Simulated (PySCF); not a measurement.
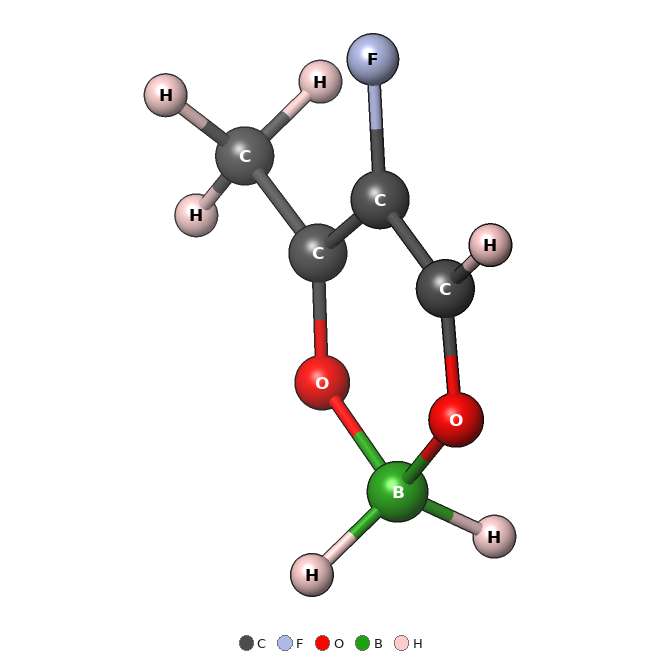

The computed structure is the end point of a GFN2-xTB optimisation. No frequency run is at hand to confirm it as a minimum. Method: PBE0/def2-SVPD, gas phase (PySCF 2.14.0). Excitations: vertical, linear response.

> Estimate the lowest vertical singlet excitation.

3.33 eV.

> What is the LUMO energy (Kohn–Sham orbital)?

−2.51 eV.

> What is the mean static polarisability?

70.7 bohr³.

> Estimate the dipole moment.

3.48 D.

The geometry is semi-empirical. Around B such bond lengths and angles can be off by a tenth of an ångström or more and by several degrees, and values that hang on the shape move with them.

The TDDFT PBE0/def2-SVPD run behind this (14 atoms in its input) took 42 s (wall time) on one thread (processor not recorded).
